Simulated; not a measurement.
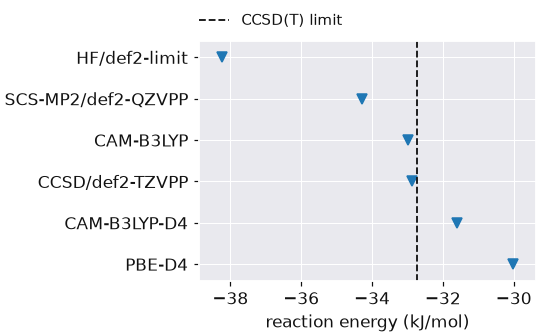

Electronic reaction energy of SiHOF₃ (O[Si](F)(F)F) + HF (F) → SiF₄ (F[Si](F)(F)F) + H₂O (O) (SMILES in brackets) at several levels (functionals in def2-TZVPP unless a basis is named), isolated molecules at PBE0-D4 triple-zeta geometries, minima by their frequencies, no zero-point or thermal terms. The line is frozen-core CCSD(T) at the basis limit (MP2 extrapolated from triple and quadruple zeta, plus CCSD(T) less MP2 in a smaller set). No dispersion term is added to CAM-B3LYP. The distance of SCS-MP2/def2-QZVPP and CCSD/def2-TZVPP to the limit includes basis error.

What range do the values span, the line included?

From −38.2 kJ/mol (HF/def2-limit) to −30.0 kJ/mol (PBE-D4).

Which level comes closest to the line (CCSD(T) limit), and which misses most?

Closest CCSD/def2-TZVPP (−32.9 kJ/mol), against −32.7 kJ/mol; farthest HF/def2-limit (−38.2 kJ/mol).
